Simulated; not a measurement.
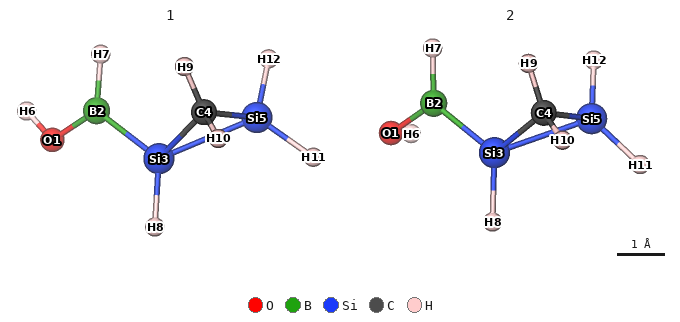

Two geometries of CH₇BOSi₂, drawn at one scale. One is the start of a relaxation, the other its converged end. The picture is a ball-and-stick view, seen at a tilt.

Computed with an electronic-structure code, RKS PBE-D4/def2-SVP. (no spin polarisation; force threshold 0.015 eV/Å; at most 40 steps)

Which geometry has the lower energy?

Answer. Structure 1 is the relaxed one. The run was meant to prepare an end point of a later path (torsion) calculation, from a guessed geometry; whether the relaxed structure still is that end point isn't judged here. H6 moves most after the best rigid fit: 1.12 Å. Largest moves by element: H 1.12 Å, B 0.30 Å, Si 0.21 Å, O 0.21 Å, C 0.02 Å. Some distances before and after: Si3–C4 1.827 → 1.939 Å, O1–H6 1.051 → 0.976 Å, B2–Si3 1.937 → 1.994 Å, C4–H10 1.050 → 1.105 Å. Bond angles that change, for instance: H11–Si5–H12 126.9° → 113.7°, H9–C4–H10 123.5° → 111.7°, Si5–C4–H9 109.3° → 118.4°. Among other motions, torsion angles change about O1–B2 by about 85°. The energy falls by 1.201 eV in 11 geometry steps. Largest force component: 2.4 eV/Å at the start, 0.011 eV/Å at the end. Cost: 30 s on 2 threads of Intel(R) Xeon(R) 6975P-C (Granite Rapids), with other jobs on the host, peak memory 0.17 GiB.
